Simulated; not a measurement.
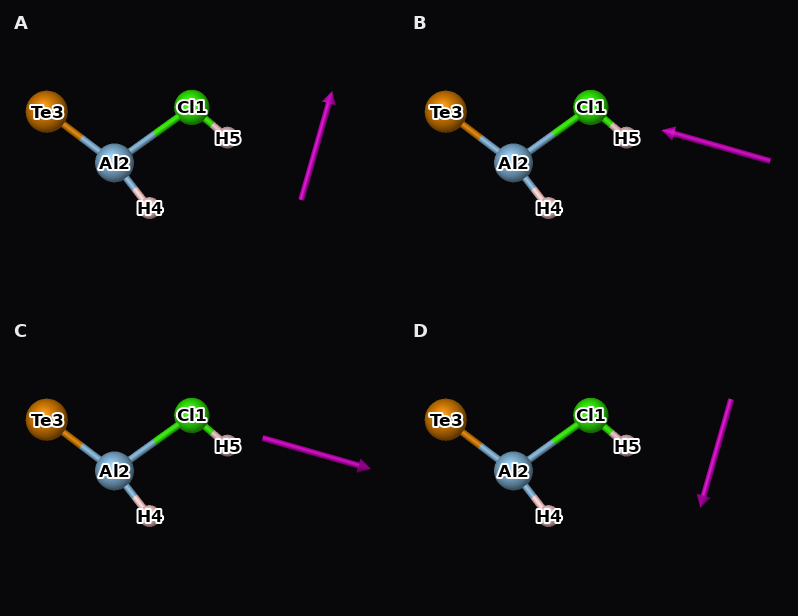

The same molecule four times, each with an arrow. Computed geometry: PBE0-D4/def2-TZVP optimisation. No frequency run is at hand to confirm it as a minimum. Method: RKS PBE0-D4/def2-TZVP, core potentials on Te.

Question: Which arrow points along the dipole moment, from the negative to the positive end?

Answer: C. The dipole moment is 5.80 D; it points from the side of Te3 to the side of H5 (the outermost atoms at the two ends).

Time and hardware: the PBE0-D4/def2-TZVP run behind this (5 atoms in its input) took 21 s of wall time on 2 threads of Intel Xeon Platinum 8259CL. The host was shared, so the time is rough. The program was a development build.
